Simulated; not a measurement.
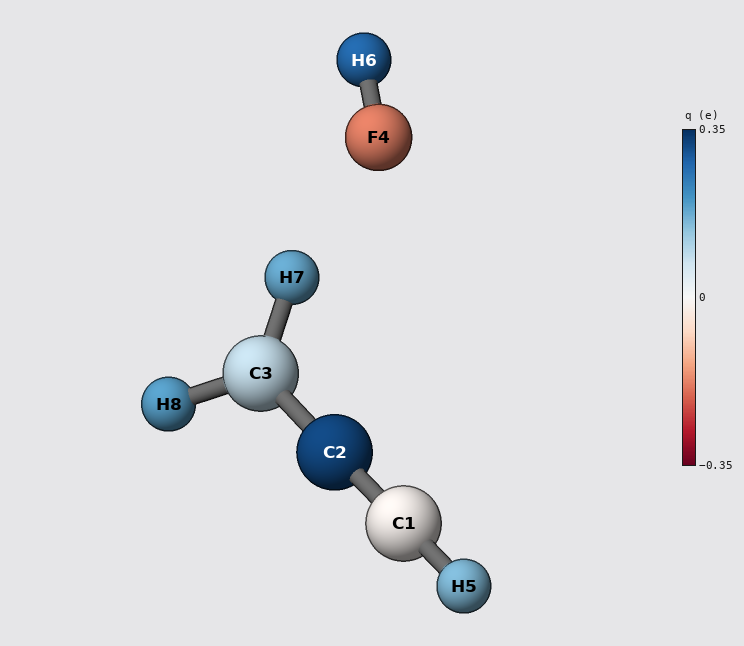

Atoms are coloured by their Mulliken charges. The species has charge +1 and is a spin singlet. The computed structure is the end point of a PBE-D4/def2-SVP optimisation. No frequency run is at hand to confirm it as a minimum. Level of theory: RKS PBE-D4/def2-SVP.

**Which atom carries the highest charge (most positive or least negative)?**

C2 (0.32 e).

**And the lowest?**

F4 (−0.18 e).

Give the Mulliken charges atom by atom.

```tsv
atom	value (e)
C1	−0.01
C2	0.32
C3	0.08
F4	−0.18
H5	0.15
H6	0.27
H7	0.18
H8	0.19
```

Mulliken values depend strongly on the basis set and can even reverse the polarity of a bond.

Time and hardware: the run behind this (8 atoms in its input) took 20 s on 2 threads of Arm Neoverse V2. The host was shared, so the time is rough. The program was a development build.
